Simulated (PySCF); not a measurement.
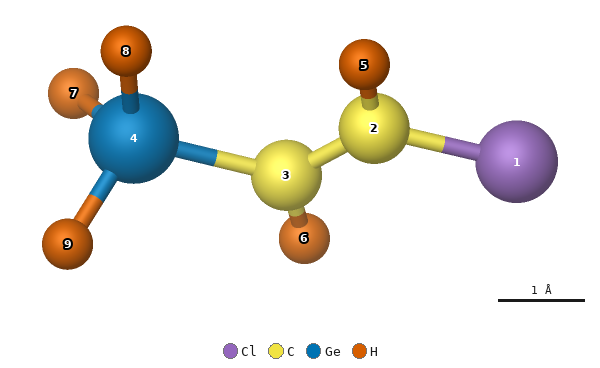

The structure as given in the input (ball-and-stick view, seen at a tilt; atoms are numbered from 1 in the order of the input). Sticks mark near contacts. Bond lengths as drawn: C–C 1.33 Å, C–Cl 1.75 Å, C–Ge 1.89 Å, C–H 1.08 Å and Ge–H 1.50 to 1.53 Å.

**Geometry relaxation, with input and output: C2H5ClGe**

C2H5ClGe, computed with PBE0-D3(BJ)/def2-SVP geometry optimisation, gas phase (PySCF 2.14.0).

## The input
```
{"job": {"xc": "PBE0", "basis": "def2-SVP", "d3": "d3bj", "grid": 1, "shake": 0.01, "kind": "geom"}, "charge": 0, "multiplicity": 1}
Cl     3.149440     0.045790    -0.021660
C      1.438120     0.378430    -0.197690
C      0.481660    -0.447540     0.212380
Ge    -1.356170    -0.057150     0.020600
H      1.232030     1.319370    -0.688650
H      0.781100    -1.369200     0.694690
H     -2.045570    -1.122510    -0.787830
H     -1.568810     1.265010    -0.646660
H     -2.053980    -0.029350     1.381090
```

The first line tells a small driver script what to run in PySCF; the rest is the geometry in Å.

Hardware: 1 CPU thread, shared host.

Launched with:
```bash
OMP_NUM_THREADS=1 python <driver script> task.json out
```

## What the program printed
```
step   0  E = -2615.41558421  max force = 0.014142
step   1  E = -2615.41823497  max force = 0.005527
step   2  E = -2615.41833961  max force = 0.002154
step   3  E = -2615.41832557  max force = 0.003552
step   4  E = -2615.41838509  max force = 0.000230
step   5  E = -2615.41838552  max force = 0.000203
optimisation converged
```

## Trajectory as extended XYZ (Å, eV, eV/Å), 6 frames, from step=0 to step=5
```
9
Properties=species:S:1:pos:R:3:forces:R:3 step=0 energy=-71169.08306
Cl    3.1494    0.0458   -0.0217   -0.5497   0.1575  -0.0701
C     1.4381    0.3784   -0.1977    0.5876  -0.3609   0.1142
C     0.4817   -0.4475    0.2124    0.7137   0.0363   0.0713
Ge   -1.3562   -0.0571    0.0206   -0.6915  -0.0899   0.4183
H     1.2320    1.3194   -0.6886    0.0887   0.4594  -0.2123
H     0.7811   -1.3692    0.6947    0.0972  -0.4370   0.2029
H    -2.0456   -1.1225   -0.7878   -0.2467  -0.5059  -0.3958
H    -1.5688    1.2650   -0.6467    0.0169   0.7272  -0.3699
H    -2.0540   -0.0294    1.3811   -0.0163   0.0134   0.2414
9
Properties=species:S:1:pos:R:3:forces:R:3 step=1 energy=-71169.15520
Cl    2.5156   -0.3913   -0.0853    0.1309  -0.0545   0.0426
C     0.8126   -0.1301   -0.1500   -0.0041   0.2357  -0.1209
C    -0.0968   -0.9779    0.3238   -0.2842  -0.0916   0.0298
Ge   -2.0030   -0.6035    0.1710    0.0563   0.0168  -0.0529
H     0.5671    0.8238   -0.6324   -0.0284  -0.0849   0.0326
H     0.2355   -1.9102    0.7950    0.0076   0.0254  -0.0190
H    -2.6988   -1.7065   -0.6641    0.0740   0.1045   0.0825
H    -2.1721    0.7678   -0.5282    0.0175  -0.1482   0.0724
H    -2.6521   -0.5611    1.5710    0.0303  -0.0033  -0.0672
9
Properties=species:S:1:pos:R:3:forces:R:3 step=2 energy=-71169.15804
Cl    2.5108   -0.4129   -0.0522    0.0546   0.0560  -0.0387
C     0.8105   -0.1191   -0.1606    0.0170  -0.0864   0.0735
C    -0.1028   -0.9677    0.3110   -0.1108   0.0220  -0.0344
Ge   -2.0030   -0.6052    0.1724    0.0311   0.0131  -0.0172
H     0.5753    0.8318   -0.6486    0.0055  -0.0112   0.0035
H     0.2344   -1.8977    0.7815    0.0165   0.0107   0.0077
H    -2.6916   -1.7058   -0.6543   -0.0064  -0.0083  -0.0016
H    -2.1839    0.7565   -0.5204   -0.0081   0.0044  -0.0022
H    -2.6416   -0.5688    1.5721    0.0005  -0.0003   0.0094
9
Properties=species:S:1:pos:R:3:forces:R:3 step=3 energy=-71169.15766
Cl    2.5235   -0.3819   -0.0624   -0.1080  -0.0453   0.0183
C     0.8126   -0.1299   -0.1540   -0.0409   0.0257   0.0042
C    -0.1077   -0.9758    0.3123    0.1826  -0.0238  -0.0044
Ge   -2.0014   -0.6037    0.1700    0.0050   0.0060   0.0100
H     0.5646    0.8165   -0.6417    0.0068   0.0449  -0.0200
H     0.2256   -1.9057    0.7849    0.0068  -0.0178   0.0205
H    -2.6929   -1.6994   -0.6546   -0.0320  -0.0496  -0.0325
H    -2.1760    0.7554   -0.5215   -0.0104   0.0597  -0.0303
H    -2.6402   -0.5643    1.5679   -0.0100   0.0003   0.0341
9
Properties=species:S:1:pos:R:3:forces:R:3 step=4 energy=-71169.15928
Cl    2.5152   -0.3925   -0.0638    0.0005   0.0008   0.0051
C     0.8091   -0.1247   -0.1537    0.0107   0.0003  -0.0018
C    -0.1035   -0.9760    0.3144   -0.0118   0.0023  -0.0055
Ge   -2.0004   -0.6045    0.1691   -0.0036  -0.0052   0.0038
H     0.5639    0.8245   -0.6399    0.0004  -0.0007  -0.0003
H     0.2333   -1.9051    0.7874    0.0040   0.0051  -0.0035
H    -2.6933   -1.7041   -0.6567   -0.0001   0.0015   0.0028
H    -2.1761    0.7578   -0.5250    0.0015  -0.0051   0.0007
H    -2.6400   -0.5642    1.5689   -0.0016   0.0009  -0.0012
9
Properties=species:S:1:pos:R:3:forces:R:3 step=5 energy=-71169.15929
Cl    2.5164   -0.3949   -0.0570    0.0017   0.0023  -0.0012
C     0.8115   -0.1229   -0.1551   -0.0070   0.0082   0.0037
C    -0.1041   -0.9724    0.3108   -0.0049  -0.0104   0.0004
Ge   -2.0025   -0.6061    0.1693    0.0064   0.0062  -0.0055
H     0.5704    0.8270   -0.6419   -0.0003  -0.0015  -0.0008
H     0.2336   -1.9009    0.7839    0.0004  -0.0026   0.0026
H    -2.6949   -1.7074   -0.6546    0.0026   0.0009   0.0032
H    -2.1827    0.7554   -0.5249   -0.0016  -0.0029  -0.0003
H    -2.6398   -0.5666    1.5703    0.0028  -0.0001  -0.0021
```

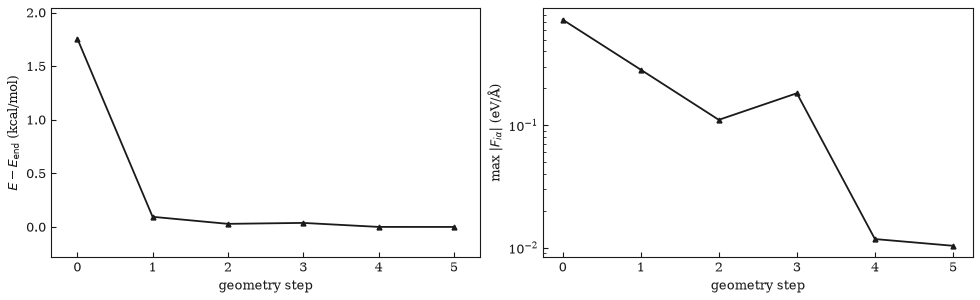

Progress of the relaxation, step by step (steps are counted from 0).

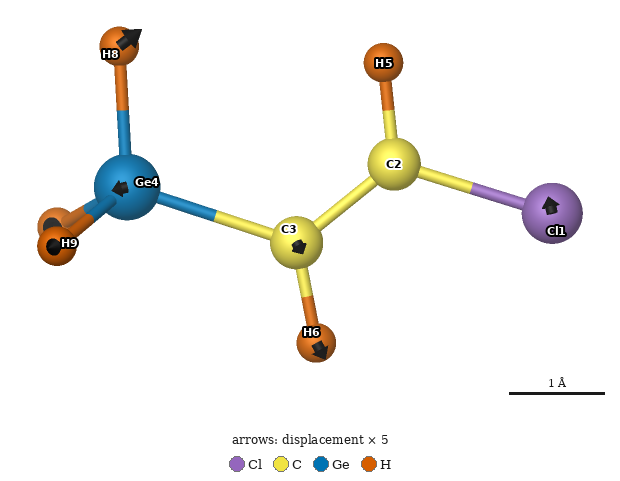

The starting structure with the displacements as black arrows, magnified 5 times (ball-and-stick view, seen on its broad side). The two geometries are laid on each other by the best rigid fit. After 5 geometry steps the energy has fallen by 1.76 kcal/mol. Largest force component: 0.73 eV/Å at the start, 0.01 eV/Å at the end. The atom that moves furthest after the best rigid fit is H8 (0.061 Å). By element the largest moves are H 0.061 Å, Cl 0.037 Å, Ge 0.035 Å, C 0.030 Å. Among the contacts that change: C3–Ge4 1.889 → 1.939 Å, Ge4–H7 1.505 → 1.540 Å, Cl1–C2 1.752 → 1.729 Å, C2–H5 1.081 → 1.094 Å. Among the angles that change: C3–Ge4–H8 111.5° → 108.3°, H7–Ge4–H9 106.4° → 108.6°. (Atoms are counted from 1 in the order of the input.)

## Results in brief

| quantity | value |
| --- | --- |
| outcome | converged |
| total energy | −2615.418386 hartree |
| dipole moment | 0.93 D |
| point group | Cs |
| wall time | 35 s |
| peak memory | 0.43 GiB |

Hardware used: one thread of Intel Xeon Platinum 8259CL. The machine was shared with other jobs.
